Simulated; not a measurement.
# Electron bands of antimonene bilayer

Antimonene bilayer, a = 4.080 Å in the plane. The bands below were calculated with the PBE functional (a plane-wave cutoff of 420 eV and 12 × 12 × 1 k-points). Zero is the top of the valence band.

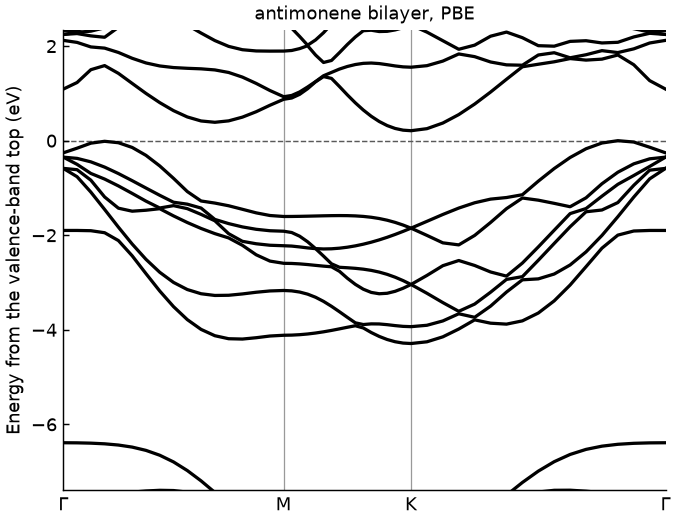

On the lines shown, the highest filled state is between Γ and K (about 19 % of the way from Γ), the lowest empty one at K. That makes an indirect gap of 0.21 eV. Vertical transitions start at 1.31 eV, between Γ and M (about 38 % of the way from Γ). Another maximum, between Γ and M (about 19 % of the way from Γ), lies only 13 meV lower. The top valence bands (6 of them) reach down to −4.3 eV. Spin–orbit coupling is left out.

```
point  highest filled (eV)  lowest empty (eV)  difference (eV)
    Γ                −0.26               1.09             1.35
    M                −1.60               0.88             2.48
    K                −1.85               0.21             2.06
```

Measured cost: 19 s on 4 threads of Arm Neoverse V2, shared host (SCF, bands and DOS, PBE-D3(BJ), Sb, 4 atoms, k-mesh 12×12×1, cutoff 420 eV).
